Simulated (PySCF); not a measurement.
# BeH2 (SMILES [H][Be][H]): M06-2X/def2-SVP

Aim: the vertical ionisation energy of BeH2 at M06-2X/def2-SVP, from 2 runs. The job is set up through a Python script.

The results are computed with PySCF 2.14.0.

7 further runs of the same task are left out: 7 set aside as unsound or not needed.

### 1 The molecule

BeH2: 3 atoms, total charge 0, spin state singlet. SMILES: `[H][Be][H]`. The shape comes from GFN2-xTB, which is rough for such elements, and wasn't checked as a minimum.

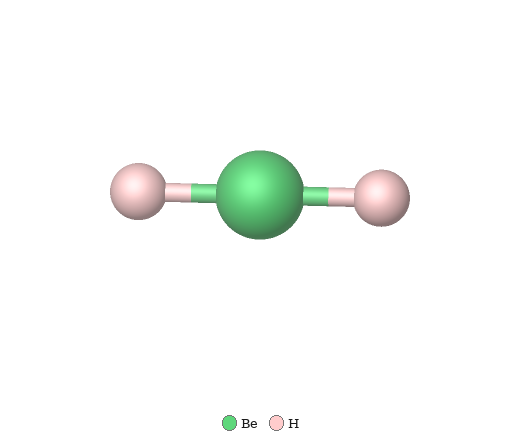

Viewed from a chosen angle; beryllium green, hydrogen pink.

### 2 The energy at M06-2X/def2-SVP

input.py

```python
from pyscf import gto, dft

mol = gto.Mole()
mol.atom = [
    ('Be', (-0.000840, -0.000480, -0.000030)),
    ('H', (-0.018180, -0.022770, 1.279120)),
    ('H', (0.019030, 0.023250, -1.279100)),
]
mol.verbose = 3
mol.basis = 'def2-svp'
mol.max_memory = 1860
mol.spin = 0
mol.build()

calc0 = dft.RKS(mol, xc='m06-2x')
calc0.grids.level = 5
calc0.conv_tol = 1e-10
calc0.kernel()
if not calc0.converged:
    calc0 = calc0.newton().run(calc0.mo_coeff, calc0.mo_occ)

etot = calc0.e_tot
print('E = %.10f Eh' % etot)
```

Command:

```bash
OMP_NUM_THREADS=1 python input.py
```

Standard output:

```text
converged SCF energy = -15.8787719078306
E = -15.8787719078 Eh
```

It took 1.8 s on 1 thread of Arm Neoverse V1, shared host; peak memory 0.18 GiB.

### 3 The doublet cation, same level

calc.py

```python
from pyscf import gto, dft

system = gto.M(
    atom='Be -0.000840 -0.000480 -0.000030; H -0.018180 -0.022770 1.279120; H 0.019030 0.023250 -1.279100',
    charge=1,
    spin=1,
    max_memory=1860,
    verbose=3,
    basis='def2-svp',
)

calc0 = dft.UKS(system, xc='m06-2x')
calc0.conv_tol = 1e-10
calc0.grids.level = 5
calc0.kernel()
if not calc0.converged:
    calc0 = calc0.newton().run(calc0.mo_coeff, calc0.mo_occ)

e_final = calc0.e_tot
print('E(%s) = %.9f' % ('M06-2X', e_final))
```

Command:

```bash
OMP_NUM_THREADS=1 python calc.py
```

Standard output:

```text
WARN: HOMO -0.355867195127468 >= LUMO -0.355867195127467

converged SCF energy = -15.433702731501  <S^2> = 0.76994143  2S+1 = 2.019843
E(M06-2X) = -15.433702732
```

Run time: 3.3 s. Hardware: 1 thread of Arm Neoverse V1, shared host; peak memory 0.19 GiB.

### 4 Outcome

At M06-2X/def2-SVP:

```
                                          quantity         value
                        singlet BeH2: total energy  -15.87877 Eh
                       singlet BeH2: dipole moment        0.00 D
                         singlet BeH2: HOMO energy     -10.22 eV
                         singlet BeH2: LUMO energy      -0.10 eV
                       singlet BeH2: HOMO–LUMO gap      10.12 eV
                      doublet cation: total energy  -15.43370 Eh
doublet cation: HOMO energy (highest over α and β)     -18.71 eV
 doublet cation: LUMO energy (lowest over α and β)     -14.15 eV
                              doublet cation: ⟨S²⟩         0.770
vertical ionisation energy (to the doublet cation)     12.111 eV
```

The vertical ionisation energy comes to 12.11 eV (1169 kJ/mol). The negative HOMO energy of the first species, 10.22 eV, lies 1.89 eV below that difference. Mulliken charges (singlet BeH2) run from -0.07 on H2 to +0.14 on Be1. Mulliken charges (doublet cation) run from +0.17 on H2 to +0.67 on Be1.
